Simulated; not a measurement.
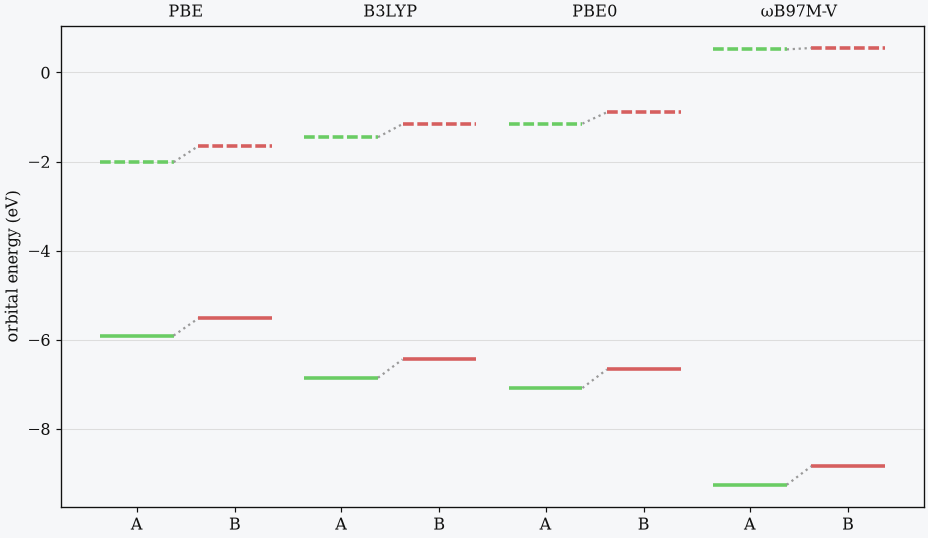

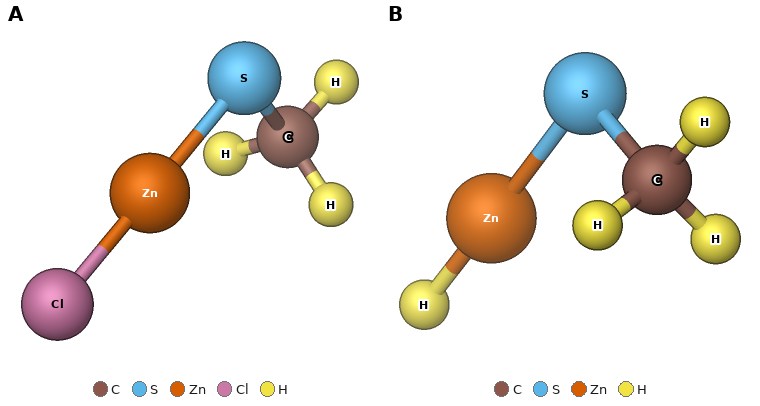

One change: A, CH₃ClSZn (SMILES C[S][Zn][Cl]), becomes B, CH₄SZn (SMILES C[S][ZnH]). Cl on Zn is replaced by H. HOMO (solid) and LUMO (dashed) computed in def2-TZVPP at PBE0-D4/def2-TZVP geometries, both minima by their frequencies, gas phase. Empty levels above zero depend strongly on the basis.

What does the change do to HOMO and LUMO?

PBE: the HOMO rises by 0.38 eV, the LUMO rises by 0.36 eV, and the separation goes from 3.89 to 3.87 eV. B3LYP: the HOMO rises by 0.41 eV, the LUMO rises by 0.29 eV, and the separation goes from 5.40 to 5.28 eV. PBE0: the HOMO rises by 0.42 eV, the LUMO rises by 0.26 eV, and the separation goes from 5.94 to 5.78 eV. ωB97M-V: the HOMO rises by 0.42 eV, the LUMO rises by 0.03 eV, and the separation goes from 9.78 to 9.39 eV.

Do the functionals agree on the effect?

They agree on the direction for both levels; the HOMO shift lies between 0.38 and 0.42 eV and the LUMO shift between 0.03 and 0.36 eV, while the separations themselves differ by up to 5.9 eV between functionals.

Note: one conformer of each flexible molecule.
